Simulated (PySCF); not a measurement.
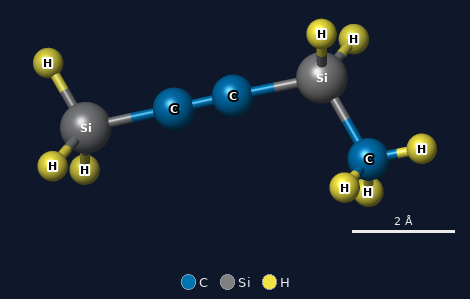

The structure (ball-and-stick view, seen at a tilt). Bond lengths as drawn: C–C 1.22 Å, C–H 1.10 Å, C–Si 1.83 to 1.87 Å and H–Si 1.49 Å.

C3H8Si2: NMR shielding calculation

The run: NMR shielding calculation of C3H8Si2. Method and program: GIAO WP04/pcSseg-1 NMR shielding, non-relativistic, gas phase (PySCF 2.14.0).

The geometry comes from this level: PBE0-D3(BJ)/def2-SVP. Figures and captions count atoms from 1; the log counts them from 0 in places.

The input:
```
{"job": {"kind": "nmr", "xc": "WP04", "basis": "pcSseg-1", "pop": false}, "charge": 0, "multiplicity": 1}
C      2.580149     0.605743     0.050563
Si     1.342208    -0.127116     1.251546
C     -0.323001    -0.215668     0.470040
C     -1.422322    -0.271924    -0.067090
Si    -3.070992    -0.352994    -0.865819
H      3.577263     0.661358     0.513830
H      2.278245     1.620830    -0.247800
H      2.651747    -0.014049    -0.855708
H      1.741033    -1.511051     1.648029
H      1.230716     0.708319     2.484762
H     -4.055209    -0.956129     0.078984
H     -3.514862     1.023409    -1.232594
H     -2.987212    -1.189625    -2.098276
```

The first line tells a small driver script what to run in PySCF; the rest is the geometry in Å.

Launch command:
```bash
OMP_NUM_THREADS=1 python <driver script> task.json out
```

Output:
```
coarse grid: 11472 points
cycle   1  E = -707.5227464589  dE =  3.966e-02  |g| = 6.349e-01  |ddm| = 3.312e+00
cycle   2  E = -707.4640418004  dE =  5.870e-02  |g| = 7.522e-01  |ddm| = 1.263e+00
cycle   3  E = -707.6256514171  dE = -1.616e-01  |g| = 7.232e-02  |ddm| = 8.206e-01
cycle   4  E = -707.6252640660  dE =  3.874e-04  |g| = 8.365e-02  |ddm| = 1.138e-01
cycle   5  E = -707.6270445836  dE = -1.781e-03  |g| = 1.117e-02  |ddm| = 5.827e-02
cycle   6  E = -707.6270756929  dE = -3.111e-05  |g| = 1.413e-03  |ddm| = 9.922e-03
cycle   7  E = -707.6270761879  dE = -4.950e-07  |g| = 3.654e-04  |ddm| = 1.804e-03
final grid: 100456 points
cycle   8  E = -707.6676783060  dE = -1.510e-05  |g| = 5.391e-03  |ddm| = 3.313e-02
cycle   9  E = -707.6676732736  dE =  5.032e-06  |g| = 6.885e-03  |ddm| = 1.003e-02
cycle  10  E = -707.6676856060  dE = -1.233e-05  |g| = 4.797e-04  |ddm| = 5.497e-03
cycle  11  E = -707.6676856382  dE = -3.215e-08  |g| = 2.887e-04  |ddm| = 6.390e-04
cycle  12  E = -707.6676856574  dE = -1.922e-08  |g| = 1.076e-04  |ddm| = 2.482e-04
cycle  13  E = -707.6676856602  dE = -2.850e-09  |g| = 2.553e-05  |ddm| = 1.028e-04
cycle  14  E = -707.6676856604  dE = -1.852e-10  |g| = 3.936e-06  |ddm| = 3.232e-05
```

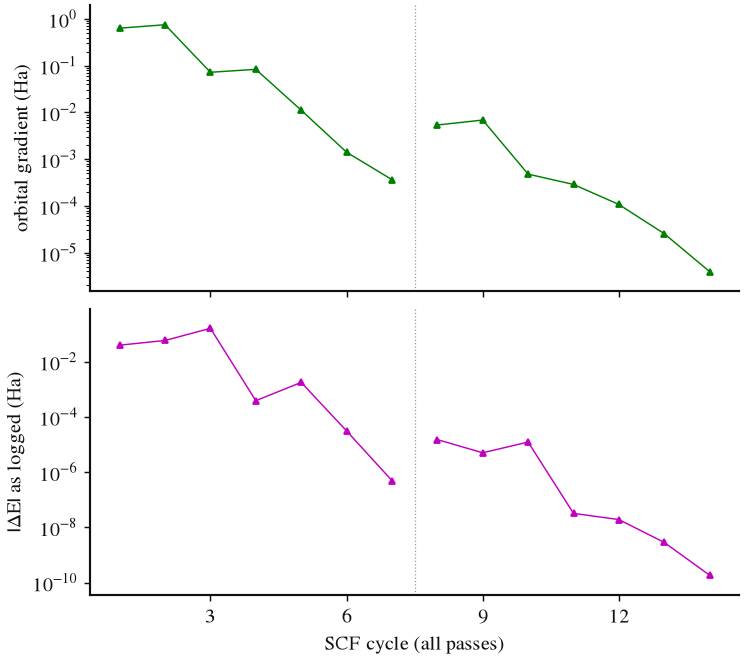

Convergence of the self-consistent field: orbital gradient and size of the energy change against the SCF cycle. The dotted line marks the change from a coarse to the final integration grid. The first 7 cycles use a coarse grid, the final grid takes over at cycle 8, and the field converges after 14 cycles in all.

```
converged SCF energy = -707.6676856604

GIAO shielding tensors (ppm)
atom      isotropic    diamagn.    paramagn.     s11        s22        s33       span
  0 C      176.230     254.580     -78.350    172.797    175.144    180.750      7.953
  1 Si     402.353     884.173    -481.820    378.949    388.223    439.888     60.939
  2 C       59.433     262.449    -203.017    -45.154    -39.767    263.219    308.373
  3 C       66.906     262.147    -195.240    -30.694    -29.456    260.869    291.563
  4 Si     429.331     882.994    -453.663    424.609    424.910    438.474     13.864
  5 H       31.423      27.201       4.222     27.607     28.238     38.423     10.816
  6 H       31.140      32.112      -0.972     27.335     29.113     36.970      9.635
  7 H       31.138      32.219      -1.081     27.337     29.118     36.960      9.622
  8 H       27.893      29.973      -2.080     24.578     26.494     32.607      8.029
  9 H       27.897      29.897      -2.000     24.576     26.495     32.619      8.042
 10 H       28.014      28.763      -0.749     24.871     26.443     32.727      7.855
 11 H       28.019      29.662      -1.643     24.884     26.545     32.627      7.743
 12 H       28.021      29.720      -1.698     24.885     26.549     32.631      7.746
```

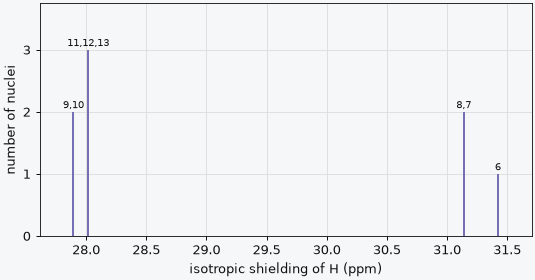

Isotropic shieldings of the hydrogen nuclei in this fixed geometry, labelled by atom number; shielding grows to the right, so chemical shift grows to the left. The least shielded is H9 (27.9 ppm), the most shielded H6 (31.4 ppm).

Key numbers:

- outcome: converged
- total energy: −707.667686 hartree
- HOMO: −9.01 eV
- LUMO: −2.41 eV
- dipole moment: 0.78 D
- isotropic shielding, C: 59.4 to 176.2 ppm
- isotropic shielding, Si: 402.4 to 429.3 ppm
- isotropic shielding, H: 27.9 to 31.4 ppm
- hardware: 1 CPU thread, shared host
- wall time: 9.5 s
- peak memory: 0.73 GiB

Hardware: one thread of Arm Neoverse V2. The machine was shared with other jobs.
